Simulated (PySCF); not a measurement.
```tsv
atom	x (Å)	y (Å)	z (Å)
C	-1.2890	-1.3488	0.0929
C	-0.8933	-0.0403	-0.5740
Si	-1.8171	1.5850	-0.0532
C	-0.0155	1.7877	0.4749
C	0.3658	0.5794	0.0094
C	1.6115	-0.0366	0.0284
C	2.6786	-0.6198	0.0165
C	3.8808	-1.2475	0.0192
N	4.9007	-1.7816	0.0214
H	-2.2373	-1.7044	-0.3044
H	-1.3956	-1.2126	1.1677
H	-0.5350	-2.1169	-0.0794
H	-0.7856	-0.2064	-1.6491
H	-2.8039	1.4219	1.0100
H	-2.2912	2.4320	-1.1438
H	0.6186	2.5179	0.9522
```

Geometry: GFN2-xTB.

Method: CAM-B3LYP/def2-SVPD, SCF density, gas phase (PySCF 2.14.0).

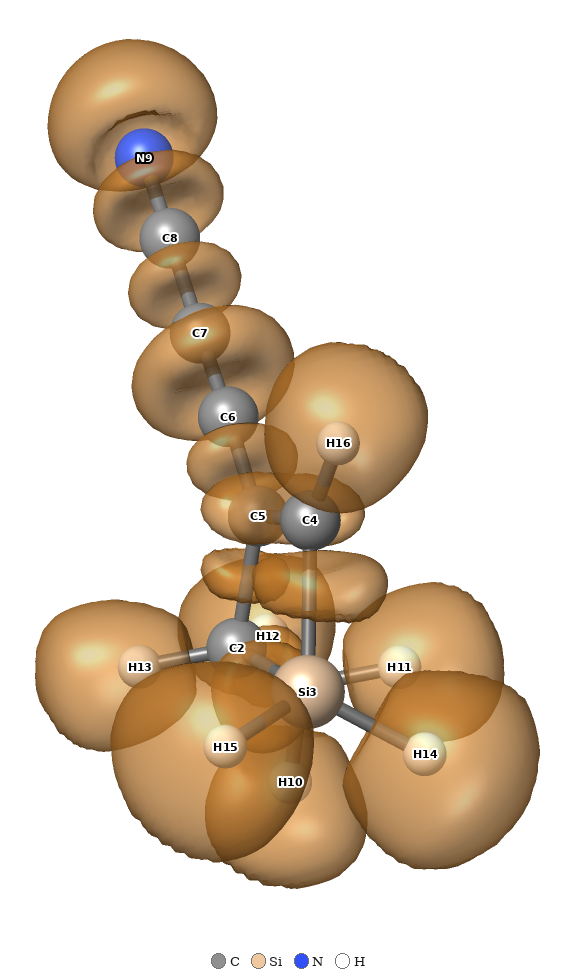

C₇H₇NSi. Isosurface of the electron localisation function at 0.8 (orange), seen at an oblique angle. Core shells and regions of very low density are left out.

What do the ELF domains correspond to?

Answer. At this value the surface marks out six regions between bonded C–C atoms (shared pairs), one region between bonded C–N atoms (shared pairs), two regions between bonded C–Si atoms (shared pairs), seven regions around hydrogen nuclei and one lobe on N, pointing away from the bonds (lone pairs).

Values along some short contacts:
C–N (1.15 Å): the ELF peaks at about 0.85 between the atoms: a short, multiple covalent bond. C–C (1.22 Å): the ELF peaks at about 0.85 between the atoms; a short, multiple covalent bond.

Run time: the TDDFT CAM-B3LYP/def2-SVPD run behind this (16 atoms in its input) took 2.1 min of wall time on one thread of Arm Neoverse N1, with a peak memory of 1.1 GiB. The host was shared with other jobs.
